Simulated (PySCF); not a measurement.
BN (triplet)

```xyz
2

B     0.0000    0.0000   -0.7379
N     0.0000    0.0000    0.5801
```

Computed with PBE0/cc-pVTZ(-PP), non-relativistic Hamiltonian with scalar-relativistic core potentials where named, at a bond length of 1.318 Å (PySCF 2.14.0).

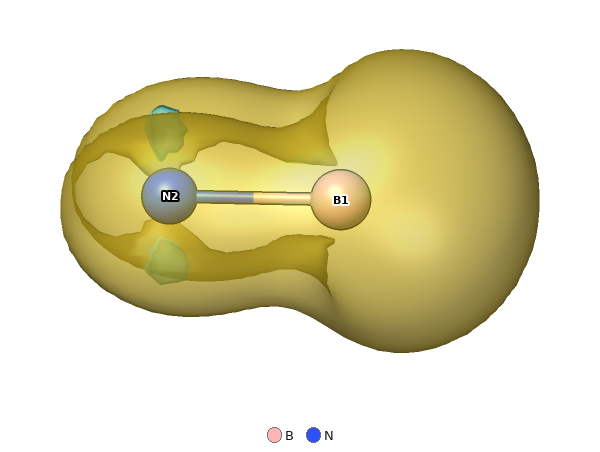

Figure 1. Isosurfaces of the spin density at +0.04 (yellow) and −0.04 e/Å³ (cyan), seen from one side.

### Describe the spin distribution.

The unpaired spin (2 electrons) lies mostly on B1 (about 1.2) and N2 (about 0.8), in electrons by Hirshfeld's partition.

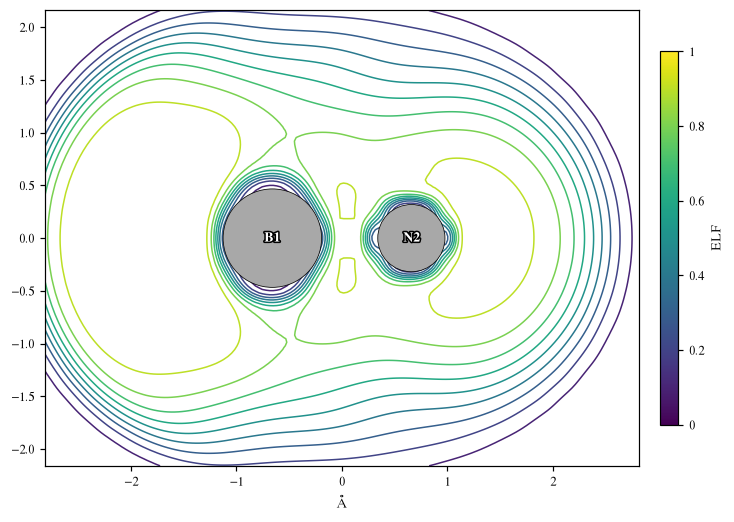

Figure 2. Electron localisation function on a plane that holds the molecular axis. Grey discs cover the atomic cores.

### What do the fields say about this system?

- Atoms in the plane: B and N.
- B–N (1.32 Å): the ELF peaks at about 0.90 between the atoms; a polar covalent bond.
- The ELF also peaks beside B1 and N2, away from the bonds: non-bonding electrons, paired or unpaired.

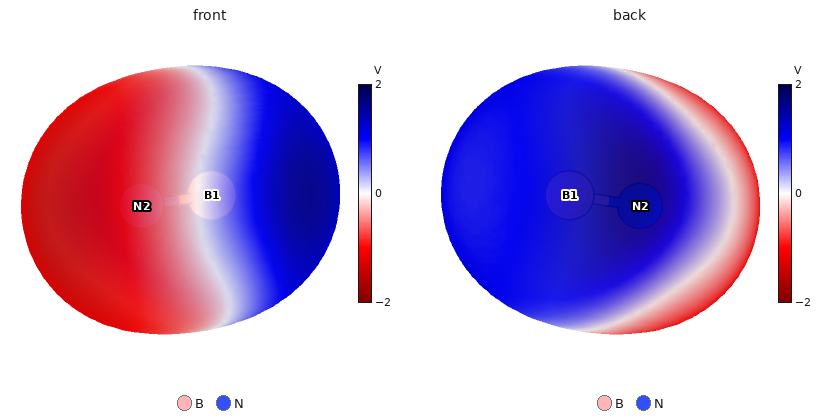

Figure 3. The electrostatic potential painted on the density surface at 0.002 e/bohr³, seen from the front and from behind; red is negative and blue positive.

### Where is the surface potential most negative and most positive?

The most negative region (about −1.4 V) lies over N2, the most positive (about +1.7 V) over B1. N2 is a likely acceptor of a hydrogen bond.
